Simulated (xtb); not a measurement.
**triplet C3H10OSi: levels of theory compared**

We compute a comparison of 3 runs (GFN2-xTB, GFN0-xTB, GFN1-xTB) of triplet C3H10OSi. 

Program for the calculation: xtb 6.7.1.

9 further runs of the same task are left out: 9 set aside as unsound or not needed.

## 1. The system as given

The species is C3H10OSi (15 atoms), meant as a triplet with charge 0. As SMILES of the parent species, `CO[SiH](C)C`. Geometry: relaxed at PBE0-D4/def2-TZVP. This is one conformer, not always the lowest. That shape belongs to the parent species and isn't relaxed for this state.

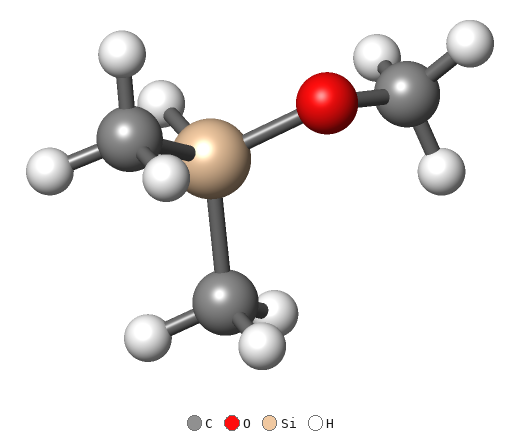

Viewed from a chosen angle; carbon grey, oxygen red, silicon light orange, hydrogen white.

## 2. Energy and gradient at GFN2-xTB (run 1)

struc.tmol

```
$coord
     -1.914670509471      0.052534386265      3.916457393287  c
      0.247176177101     -0.367740703852      2.435290056805  o
      0.135115417911     -0.777055382446     -0.654412156958  si
      3.401318051714     -1.583779465049     -1.657667756522  c
     -1.069396013926      2.109501272920     -2.286379638185  c
     -3.374672913357     -1.378366235302      3.568369841131  h
     -1.375531646115     -0.044786509154      5.905961057293  h
     -2.735000620171      1.921662496132      3.559110183120  h
     -1.637258714376     -2.908288505799     -1.211692391110  h
      4.699370926719     -0.034959933306     -1.232101433256  h
      3.475206343187     -1.944339209627     -3.690257176169  h
      4.073304661631     -3.272249757402     -0.679734487028  h
      0.154201651769      3.733909849648     -1.923930167481  h
     -1.140827661437      1.805633312080     -4.329551524130  h
     -2.978964262860      2.592137325149     -1.664281797958  h
$end
```

The run is started by

```bash
xtb struc.tmol -c 0 -u 2 --json --grad > xtb.out 2> xtb.err
```

What it wrote:

```text
* xtb version 6.7.1
[...]
          :  # basis functions                  36          :
[...]
          :  # electrons                        32          :
[...]
          :  Hamiltonian                  GFN2-xTB          :
[...]
          :  net charge                          0          :
          :  unpaired electrons                  2          :
[...]
   *** convergence criteria satisfied after 20 iterations ***
[...]
         ::                     SUMMARY                     ::
         :::::::::::::::::::::::::::::::::::::::::::::::::::::
         :: total energy             -17.084665468393 Eh    ::
         :: gradient norm              0.099296529433 Eh/a0 ::
         :: HOMO-LUMO gap              0.961620444880 eV    ::
         ::.................................................::
         :: SCC energy               -17.289208088792 Eh    ::
         :: -> isotropic ES            0.023743820591 Eh    ::
         :: -> anisotropic ES          0.007422675937 Eh    ::
         :: -> anisotropic XC         -0.009232491533 Eh    ::
         :: -> dispersion             -0.007948038316 Eh    ::
         :: repulsion energy           0.204542620398 Eh    ::
         :: add. restraining           0.000000000000 Eh    ::
         :: total charge              -0.000000000070 e     ::
         :::::::::::::::::::::::::::::::::::::::::::::::::::::
[...]
        17        1.0000           -0.1265081              -3.4425 (HOMO)
        18                         -0.0911692              -2.4808 (LUMO)
[...]
     #   Z          covCN         q      C6AA      α(0)
     1   6 c        3.703     0.039    20.068     6.405
     2   8 o        1.619    -0.333    19.616     5.978
     3  14 si       3.517     0.330   104.384    19.735
     4   6 c        3.653    -0.145    23.641     6.982
     5   6 c        3.651    -0.137    23.489     6.961
     6   1 h        0.924     0.019     2.745     2.591
     7   1 h        0.924     0.038     2.479     2.462
     8   1 h        0.924     0.026     2.643     2.542
     9   1 h        0.908    -0.040     3.867     3.076
    10   1 h        0.924     0.038     2.482     2.464
    11   1 h        0.924     0.030     2.592     2.518
    12   1 h        0.924     0.023     2.688     2.564
    13   1 h        0.924     0.043     2.414     2.430
    14   1 h        0.924     0.051     2.311     2.377
[...]
          | TOTAL ENERGY              -17.084665468393 Eh   |
          | GRADIENT NORM               0.099296529433 Eh/α |
          | HOMO-LUMO GAP               0.961620444880 eV   |
           -------------------------------------------------
[...]
```

Standard error:

```text
normal termination of xtb
```

Wall time 0.068 s (1 thread of Intel Xeon Platinum 8559C (Emerald Rapids), shared host).

## 3. Energy and forces at GFN0-xTB (run 2)

detailed.inp

```
$chrg 0
$spin 2
$end
```

coord

```
$coord
     -1.914670509471      0.052534386265      3.916457393287  c
      0.247176177101     -0.367740703852      2.435290056805  o
      0.135115417911     -0.777055382446     -0.654412156958  si
      3.401318051714     -1.583779465049     -1.657667756522  c
     -1.069396013926      2.109501272920     -2.286379638185  c
     -3.374672913357     -1.378366235302      3.568369841131  h
     -1.375531646115     -0.044786509154      5.905961057293  h
     -2.735000620171      1.921662496132      3.559110183120  h
     -1.637258714376     -2.908288505799     -1.211692391110  h
      4.699370926719     -0.034959933306     -1.232101433256  h
      3.475206343187     -1.944339209627     -3.690257176169  h
      4.073304661631     -3.272249757402     -0.679734487028  h
      0.154201651769      3.733909849648     -1.923930167481  h
     -1.140827661437      1.805633312080     -4.329551524130  h
     -2.978964262860      2.592137325149     -1.664281797958  h
$end
```

The run is started by

```bash
xtb coord --grad -I detailed.inp --gfn 0 --json > coord.out
```

What it wrote:

```text
* xtb version 6.7.1
[...]
          :  # basis functions                  46          :
[...]
          :  # electrons                        32          :
[...]
 Zeroth order Hamiltonian       ...        0 min,  0.000 sec (  9.469%)
[...]
         ::                     SUMMARY                     ::
         :::::::::::::::::::::::::::::::::::::::::::::::::::::
         :: total energy             -16.768063679107 Eh    ::
         :: gradient norm              0.093283104523 Eh/a0 ::
         :: HOMO-LUMO gap              0.434821470195 eV    ::
         ::.................................................::
         :: H0 energy                -16.879548979028 Eh    ::
         :: repulsion energy           0.224448417298 Eh    ::
         :: electrostat energy        -0.096627899113 Eh    ::
         :: -> Gsolv                   0.000000000000 Eh    ::
         ::    -> Gsasa                0.000000000000 Eh    ::
         ::    -> Gshift               0.000000000000 Eh    ::
         :: dispersion energy         -0.003903905400 Eh    ::
         :: short-range corr.         -0.012431312864 Eh    ::
         :: add. restraining           0.000000000000 Eh    ::
         :: total charge               0.000000000000 e     ::
         :::::::::::::::::::::::::::::::::::::::::::::::::::::
[...]
        17        0.9998           -0.2023877              -5.5072 (HOMO)
        18        0.0002           -0.1864083              -5.0724 (LUMO)
[...]
     #   Z          covCN         q      C6AA      α(0)
     1   6 c        3.703    -0.011    23.401     6.997
     2   8 o        1.619    -0.506    22.865     6.467
     3  14 si       3.517     0.694   133.160    21.511
     4   6 c        3.653    -0.669    42.482     9.463
     5   6 c        3.651    -0.681    42.980     9.519
     6   1 h        0.924     0.051     2.310     2.377
     7   1 h        0.924     0.079     1.989     2.205
     8   1 h        0.924     0.057     2.230     2.336
     9   1 h        0.908    -0.094     5.368     3.624
    10   1 h        0.924     0.191     1.148     1.675
    11   1 h        0.924     0.167     1.284     1.772
    12   1 h        0.924     0.188     1.161     1.685
    13   1 h        0.924     0.188     1.159     1.684
    14   1 h        0.924     0.169     1.268     1.761
[...]
          | TOTAL ENERGY              -16.768063679107 Eh   |
          | GRADIENT NORM               0.093283104523 Eh/α |
          | HOMO-LUMO GAP               0.434821470195 eV   |
           -------------------------------------------------
[...]
```

Standard error:

```text
normal termination of xtb
```

Wall time 0.047 s (1 thread of Intel Xeon Platinum 8559C (Emerald Rapids), shared host).

## 4. Energy and forces at GFN1-xTB (run 3)

mol.xyz

```xyz
15

C     -1.01320000     0.02780000     2.07250000
O      0.13080000    -0.19460000     1.28870000
Si     0.07150000    -0.41120000    -0.34630000
C      1.79990000    -0.83810000    -0.87720000
C     -0.56590000     1.11630000    -1.20990000
H     -1.78580000    -0.72940000     1.88830000
H     -0.72790000    -0.02370000     3.12530000
H     -1.44730000     1.01690000     1.88340000
H     -0.86640000    -1.53900000    -0.64120000
H      2.48680000    -0.01850000    -0.65200000
H      1.83900000    -1.02890000    -1.95280000
H      2.15550000    -1.73160000    -0.35970000
H      0.08160000     1.97590000    -1.01810000
H     -0.60370000     0.95550000    -2.29110000
H     -1.57640000     1.37170000    -0.88070000
```

The run is started by

```bash
xtb mol.xyz --json -c 0 -u 2 --gfn 1 --grad > mol.out
```

What it wrote:

```text
* xtb version 6.7.1
[...]
          :  # basis functions                  46          :
[...]
          :  # electrons                        32          :
[...]
          :  Hamiltonian                  GFN1-xTB          :
[...]
          :  net charge                          0          :
          :  unpaired electrons                  2          :
[...]
   *** convergence criteria satisfied after 21 iterations ***
[...]
         ::                     SUMMARY                     ::
         :::::::::::::::::::::::::::::::::::::::::::::::::::::
         :: total energy             -18.077855310397 Eh    ::
         :: gradient norm              0.107264606532 Eh/a0 ::
         :: HOMO-LUMO gap              0.103507963460 eV    ::
         ::.................................................::
         :: SCC energy               -18.276600504827 Eh    ::
         :: -> electrostatic           0.031248720884 Eh    ::
         :: repulsion energy           0.203694124116 Eh    ::
         :: dispersion energy         -0.004948929687 Eh    ::
         :: halogen bond corr.         0.000000000000 Eh    ::
         :: add. restraining           0.000000000000 Eh    ::
         :: total charge               0.000000000393 e     ::
         :::::::::::::::::::::::::::::::::::::::::::::::::::::
[...]
        17        0.8810           -0.1516017              -4.1253 (HOMO)
        18        0.1190           -0.1477979              -4.0218 (LUMO)
[...]
     #   Z sym  total        # sym  WBO       # sym  WBO       # sym  WBO
 ---------------------------------------------------------------------------
     1   6 C    3.875 --     7 H    0.970     6 H    0.964     8 H    0.952
                             2 O    0.898
     2   8 O    2.331 --     3 Si   1.316     1 C    0.898
     3  14 Si   4.460 --     2 O    1.316     9 H    0.870     5 C    0.821
                             4 C    0.806    11 H    0.134
     4   6 C    3.759 --    11 H    0.930    10 H    0.921    12 H    0.916
                             3 Si   0.806
     5   6 C    3.794 --    14 H    0.941    13 H    0.939    15 H    0.930
                             3 Si   0.821
     6   1 H    1.125 --     1 C    0.964
     7   1 H    1.052 --     1 C    0.970
     8   1 H    1.079 --     1 C    0.952
     9   1 H    0.919 --     3 Si   0.870
[...]
          | TOTAL ENERGY              -18.077855310397 Eh   |
          | GRADIENT NORM               0.107264606532 Eh/α |
          | HOMO-LUMO GAP               0.103507963460 eV   |
           -------------------------------------------------
[...]
```

Standard error:

```text
normal termination of xtb
```

It took 0.076 s on 1 thread of Intel Xeon Platinum 8559C (Emerald Rapids), shared host.

## 5. Overview of the runs

```
run     level  energy (Eh)  dipole moment (D)  HOMO energy (eV)  LUMO energy (eV)  wall time
  1  GFN2-xTB   -17.084665               1.63             -3.44             -2.48    0.068 s
  2  GFN0-xTB   -16.768064               6.59             -5.51             -5.07    0.047 s
  3  GFN1-xTB   -18.077855               2.05             -4.13             -4.02    0.076 s
```

## 6. What came out

```
                          quantity          value
               run 3: total energy   -18.07786 Eh
              run 3: dipole moment         2.05 D
run 3: HOMO energy (partly filled)       -4.13 eV
                run 3: LUMO energy       -4.02 eV
          run 3: dispersion energy  -12.99 kJ/mol
   run 3: largest force on an atom     3.789 eV/Å
```

What this shows: The dipole moment (its size) runs from 1.63 D (GFN2-xTB) to 6.59 D (GFN0-xTB). Force-field and semi-empirical energies have zeros of their own, so their totals don't compare. All runs together took 0.19 s, the longest 0.076 s.
